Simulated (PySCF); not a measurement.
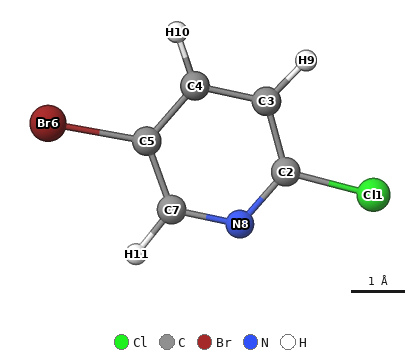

**Figure 1.** The structure (ball-and-stick view, seen on its broad side; atoms are numbered from 1 in the order of the input). Bond lengths as drawn: Br–C 1.90 Å, C–C 1.38 to 1.39 Å, C–Cl 1.72 Å, C–H 1.08 Å and C–N 1.32 Å.

C₅H₃BrClN: NMR shielding calculation

System: C₅H₃BrClN (5-bromo-2-chloropyridine).
Method: GIAO mPW1PW91/3-21G NMR shielding, non-relativistic, gas phase (PySCF 2.14.0).

The geometry comes from this level: GFN2-xTB. It belongs to a series of runs on one base structure; here: mPW1PW91/3-21G; damp 0.1; guess vsap. Figures and captions count atoms from 1; the log counts them from 0 in places.

The input
```
{"job": {"kind": "nmr", "xc": "mPW1PW91", "basis": "3-21G", "pop": false, "scf": {"damp": 0.1, "guess": "vsap"}}, "charge": 0, "multiplicity": 1}
Cl    -3.021528    -0.959257     0.014235
C     -1.365836    -0.511991     0.003852
C     -1.006058     0.833008     0.023522
C      0.342693     1.135185     0.013685
C      1.255207     0.087604    -0.014870
Br     3.117779     0.437587    -0.030598
C      0.790060    -1.219326    -0.032269
N     -0.496939    -1.502029    -0.022595
H     -1.756741     1.605567     0.045360
H      0.682095     2.159669     0.027909
H      1.464693    -2.063344    -0.054195
```

The first line tells a small driver script what to run in PySCF; the rest is the geometry in Å.

Machine: 1 CPU thread, shared host.

Launch command:
```bash
OMP_NUM_THREADS=1 python <driver script> task.json out
```

The program's output
```
damping 0.10 in the first 6 cycles
final grid: 107968 points
cycle   1  E = -3228.8954372193  dE =  3.174e+01  |g| = 6.722e+00  |ddm| = 5.125e+01
cycle   2  E = -3046.0442939808  dE =  1.829e+02  |g| = 1.526e+01  |ddm| = 5.805e+01
cycle   3  E = -3153.8977603573  dE = -1.079e+02  |g| = 6.791e+00  |ddm| = 1.652e+02
cycle   4  E = -2982.9765503607  dE =  1.709e+02  |g| = 1.352e+01  |ddm| = 1.825e+02
cycle   5  E = -3018.4785229399  dE = -3.550e+01  |g| = 1.230e+01  |ddm| = 1.628e+02
cycle   6  E = -2764.6800219052  dE =  2.538e+02  |g| = 1.237e+01  |ddm| = 2.226e+02
cycle   7  E = -2903.6919722724  dE = -1.390e+02  |g| = 6.900e+00  |ddm| = 2.610e+02
cycle   8  E = -3158.5800444708  dE = -2.549e+02  |g| = 7.006e+00  |ddm| = 2.224e+02
cycle   9  E = -3237.5948368905  dE = -7.901e+01  |g| = 6.745e+00  |ddm| = 9.062e+01
cycle  10  E = -3244.0359052481  dE = -6.441e+00  |g| = 5.798e+00  |ddm| = 1.815e+01
cycle  11  E = -3250.2979969298  dE = -6.262e+00  |g| = 5.022e+00  |ddm| = 1.291e+01
cycle  12  E = -3249.7216357028  dE =  5.764e-01  |g| = 5.198e+00  |ddm| = 2.339e+00
cycle  13  E = -3256.9470228478  dE = -7.225e+00  |g| = 4.430e+00  |ddm| = 1.641e+01
cycle  14  E = -3243.0884827351  dE =  1.386e+01  |g| = 5.362e+00  |ddm| = 1.558e+01
cycle  15  E = -3229.7265706013  dE =  1.336e+01  |g| = 7.152e+00  |ddm| = 1.520e+01
cycle  16  E = -3177.4534541339  dE =  5.227e+01  |g| = 9.333e+00  |ddm| = 5.317e+01
cycle  17  E = -3264.7672622469  dE = -8.731e+01  |g| = 1.847e+00  |ddm| = 4.717e+01
cycle  18  E = -3263.6288689824  dE =  1.138e+00  |g| = 2.456e+00  |ddm| = 6.352e+00
cycle  19  E = -3265.4617352124  dE = -1.833e+00  |g| = 6.941e-01  |ddm| = 5.702e+00
cycle  20  E = -3265.5840951414  dE = -1.224e-01  |g| = 3.567e-01  |ddm| = 1.367e+00
cycle  21  E = -3265.6125907196  dE = -2.850e-02  |g| = 1.234e-01  |ddm| = 4.126e-01
cycle  22  E = -3265.6174320998  dE = -4.841e-03  |g| = 3.702e-02  |ddm| = 1.907e-01
cycle  23  E = -3265.6176945633  dE = -2.625e-04  |g| = 2.392e-02  |ddm| = 7.296e-02
cycle  24  E = -3265.6178558147  dE = -1.613e-04  |g| = 5.234e-03  |ddm| = 3.495e-02
cycle  25  E = -3265.6178629033  dE = -7.089e-06  |g| = 1.654e-03  |ddm| = 9.853e-03
cycle  26  E = -3265.6178636630  dE = -7.597e-07  |g| = 3.370e-04  |ddm| = 2.664e-03
cycle  27  E = -3265.6178636952  dE = -3.223e-08  |g| = 7.813e-05  |ddm| = 6.188e-04
cycle  28  E = -3265.6178636964  dE = -1.236e-09  |g| = 3.446e-05  |ddm| = 1.098e-04
cycle  29  E = -3265.6178636968  dE = -3.183e-10  |g| = 4.468e-06  |ddm| = 4.746e-05
converged SCF energy = -3265.6178636968

GIAO shielding tensors (ppm)
atom      isotropic    diamagn.    paramagn.     s11        s22        s33       span
  0 Cl     731.897    1140.121    -408.224    562.901    621.567   1011.222    448.321
  1 C       68.913     256.276    -187.363     -7.506     86.108    128.137    135.643
  2 C       95.746     253.279    -157.533     16.619     92.288    178.329    161.710
  3 C       83.920     252.420    -168.500      0.058     71.390    180.312    180.254
  4 C       87.702     261.142    -173.440     13.156     88.834    161.116    147.960
  5 Br    2264.977    3102.173    -837.196   1903.493   1973.994   2917.445   1013.951
  6 C       75.155     250.143    -174.988     -5.348     74.881    155.931    161.279
  7 N      -31.175     337.195    -368.370   -294.748    -64.911    266.134    560.882
  8 H       26.117      30.443      -4.326     22.413     26.868     29.072      6.659
  9 H       25.845      30.403      -4.558     21.712     25.870     29.951      8.239
 10 H       24.649      29.875      -5.225     19.872     24.184     29.892     10.020
```

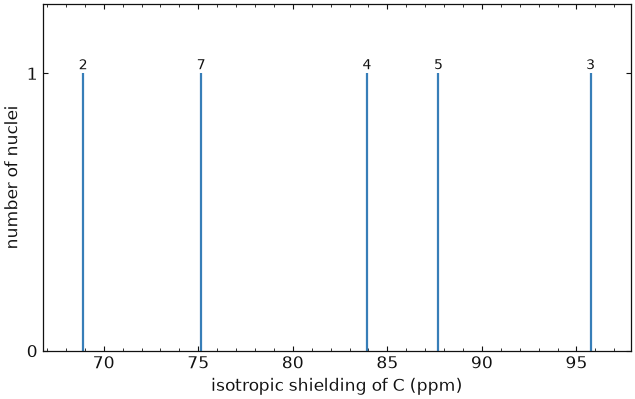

**Figure 2.** Isotropic shieldings of the carbon nuclei in this fixed geometry, labelled by atom number; shielding grows to the right, so chemical shift grows to the left. The least shielded is C2 (68.9 ppm), the most shielded C3 (95.7 ppm).

Results in brief

```csv
quantity,value
outcome,converged
total energy,−3265.617864 hartree
HOMO,−7.34 eV
LUMO,−1.11 eV
dipole moment,2.69 D
"isotropic shielding, Cl",731.9 ppm
"isotropic shielding, C",68.9 to 95.7 ppm
"isotropic shielding, Br",2265.0 ppm
"isotropic shielding, N",−31.2 ppm
"isotropic shielding, H",24.6 to 26.1 ppm
wall time,15 s
peak memory,0.56 GiB
```

Remarks

Settings chosen away from the usual ones: mPW1PW91/3-21G; damp 0.1; guess vsap. Spin–orbit coupling is left out, which matters for the heavy atoms.

Hardware used: one thread of Arm Neoverse V1. The machine was shared with other jobs.
